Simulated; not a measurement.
## Atomic calculation, with input and output: No⁴⁺

- system: the nobelium ion No⁴⁺ in the configuration [Xe] 4f14 5d10 5f12 6s2 6p5.75 6d0.25 (open shells shared over both j by 2j + 1).
- method: Dirac Kohn-Sham, PBEsol, spin-unpolarised, spherical densities, point nucleus (the in-house radial solver)

### Summary

- outcome: converged
- total energy: −36799.7454 hartree
- kinetic energy: 48514.6728 hartree
- electron–nucleus energy: −98074.8791 hartree
- Hartree energy: 13334.1797 hartree
- exchange–correlation energy: −573.718813 hartree
- radius at density 0.001 e/bohr³: 3.18 bohr
- SCF iterations: 15
- hardware: 1 CPU thread, shared host

### Input file
```
Z 102
configuration [Hg] 5f12 6p5.75 6d0.25 7s0 7p0
relativity Dirac
functional pbe_sol,pbe_sol
spin unpolarised
j_filling average
nucleus point
c 137.035999084
```

Energies in input and log are in hartree, lengths in bohr.

### Log
```
1s1/2   1   2.0000       -5512.52620079
2s1/2   1   2.0000       -1073.77245976
2p1/2   1   2.0000       -1037.99963493
2p3/2   1   4.0000        -799.26144363
3s1/2   1   2.0000        -280.83517953
3p1/2   1   2.0000        -264.73687285
3p3/2   1   4.0000        -208.24635353
3d3/2   1   4.0000        -184.14997617
3d5/2   1   6.0000        -173.49718924
4s1/2   1   2.0000         -76.89911823
4p1/2   1   2.0000         -69.46743065
4p3/2   1   4.0000         -53.99029611
4d3/2   1   4.0000         -42.62666796
4d5/2   1   6.0000         -39.91956903
4f5/2   1   6.0000         -24.94099521
4f7/2   1   8.0000         -24.17990340
5s1/2   1   2.0000         -19.20199974
5p1/2   1   2.0000         -16.10991421
5p3/2   1   4.0000         -12.01557468
5d3/2   1   4.0000          -7.58010520
5d5/2   1   6.0000          -6.97776321
5f5/2   1   5.1429          -2.04691067
5f7/2   1   6.8571          -1.95142471
6s1/2   1   2.0000          -4.07795793
6p1/2   1   1.9167          -3.11771642
6p3/2   1   3.8333          -2.41744766
6d3/2   1   0.1000          -1.35580590
6d5/2   1   0.1500          -1.29647666
7s1/2   1   0.0000          -1.29464640
7p1/2   1   0.0000          -1.04856333
7p3/2   1   0.0000          -0.91376579
Etot -36799.74541974983
Ekin 48514.67279891221
Encl -98074.8790849429
Eh 13334.179679194509
Exc -573.7188129136434
err 5.379264574154303e-09
it 15
```

### Orbitals

```
orbital  occupation  energy (eV)  ⟨r⟩ (bohr)  outer maximum (bohr)
     1s           2    −150003.5     0.01158               0.00660
     2s           2     −29218.8     0.04771                0.0410
  2p1/2           2     −28245.4     0.03803                0.0283
  2p3/2           4     −21749.0     0.04975                0.0386
     3s           2      −7641.9      0.1251                 0.117
  3p1/2           2      −7203.9      0.1168                 0.107
  3p3/2           4      −5666.7      0.1378                 0.128
  3d3/2           4      −5011.0      0.1180                0.0973
  3d5/2           6      −4721.1      0.1240                 0.102
     4s           2      −2092.5      0.2696                 0.259
  4p1/2           2      −1890.3      0.2665                 0.254
  4p3/2           4      −1469.2      0.3061                 0.292
  4d3/2           4      −1159.9      0.2992                 0.278
  4d5/2           6      −1086.3      0.3104                 0.289
  4f5/2           6     −678.679      0.2921                 0.240
  4f7/2           8     −657.969      0.2974                 0.244
     5s           2     −522.513      0.5450                 0.524
  5p1/2           2     −438.373      0.5604                 0.534
  5p3/2           4     −326.960      0.6428                 0.609
  5d3/2           4     −206.265      0.6980                 0.642
  5d5/2           6     −189.875      0.7255                 0.665
     6s           2     −110.967       1.178                  1.09
  6p1/2       1.917      −84.837       1.292                  1.17
  6p3/2       3.833      −65.782       1.524                  1.37
  5f5/2       5.143      −55.699      0.9618                 0.769
  5f7/2       6.857      −53.101      0.9879                 0.785
  6d3/2         0.1      −36.893       2.004                  1.73
  6d5/2        0.15      −35.279       2.089                  1.80
     7s           0      −35.229       2.641                  2.46
  7p1/2           0      −28.533       2.989                  2.78
  7p3/2           0      −24.865       3.383                  3.20
```

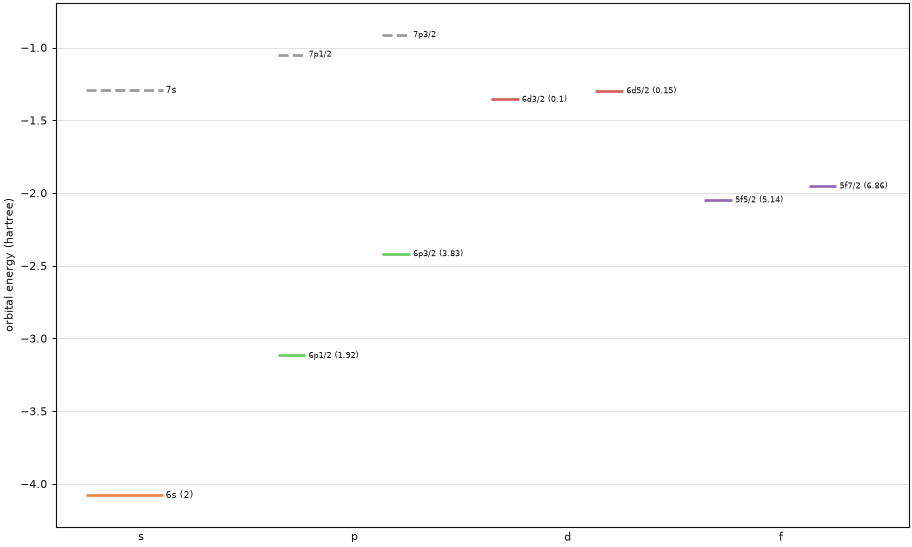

The outer levels are drawn by angular momentum (occupations in brackets, the lower j at the left of each column, empty levels dashed). The highest occupied level is 6d5/2 at −1.30 hartree. The highest 6 occupied levels, from the top down, are 6d5/2 (−1.30 hartree), 6d3/2 (−1.36 hartree), 5f7/2 (−1.95 hartree), 5f5/2 (−2.05 hartree), 6p3/2 (−2.42 hartree), 6p1/2 (−3.12 hartree). The lowest empty level drawn is 7s at −1.29 hartree. Spin-orbit splittings: 7p 0.135 hartree, 6d 0.0593 hartree, 5f 0.0955 hartree, 6p 0.700 hartree.

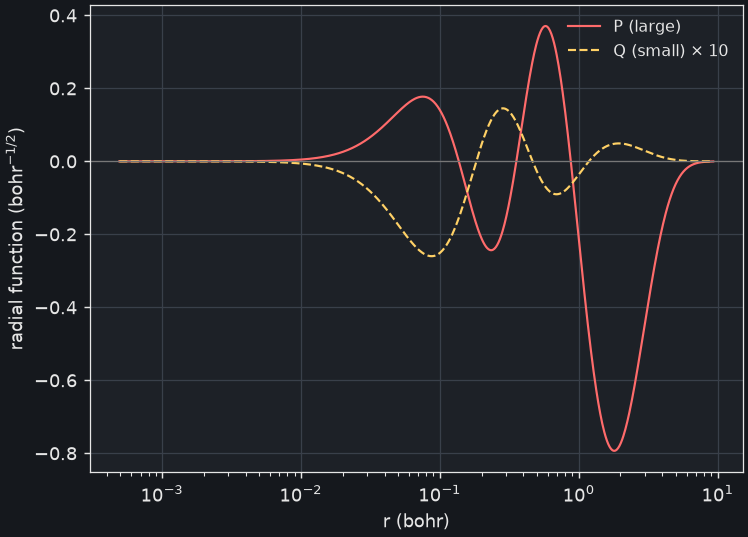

The large and small radial components of one occupied spinor. It is 6d5/2. The spinor has κ = −3: the large component has l = 2 and 3 radial nodes (r = 0.137, 0.356 and 0.878 bohr), the small one has l = 3. The small component carries 0.014 % of the norm; ⟨r⟩ = 2.09 bohr and the eigenvalue is −35.3 eV. The nodes of P give n − l − 1 and its extent picks the shell; Q has as many nodes as P for κ < 0 and one more for κ > 0.

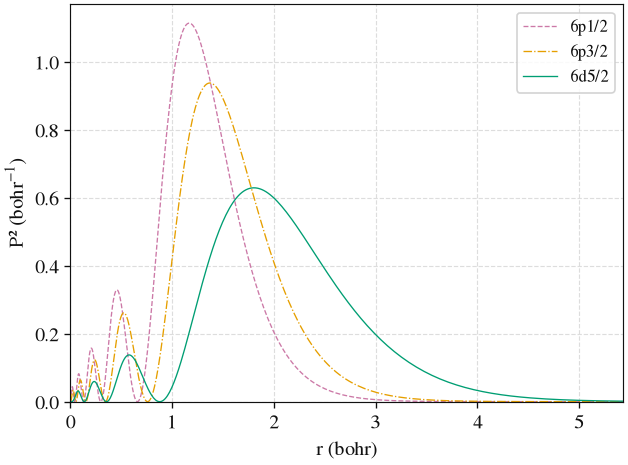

The radial probability densities P² (large components) of 6p1/2, 6p3/2 and 6d5/2. 6p1/2: outer maximum at 1.17 bohr, ⟨r⟩ = 1.29 bohr, 4 nodes, eigenvalue −84.8 eV; 6p3/2: outer maximum at 1.37 bohr, ⟨r⟩ = 1.52 bohr, 4 nodes, eigenvalue −65.8 eV; 6d5/2: outer maximum at 1.80 bohr, ⟨r⟩ = 2.09 bohr, 3 nodes, eigenvalue −35.3 eV. The innermost lobes are too small to be seen at this scale.

The run behind this took 0.27 s on one thread (processor not recorded).
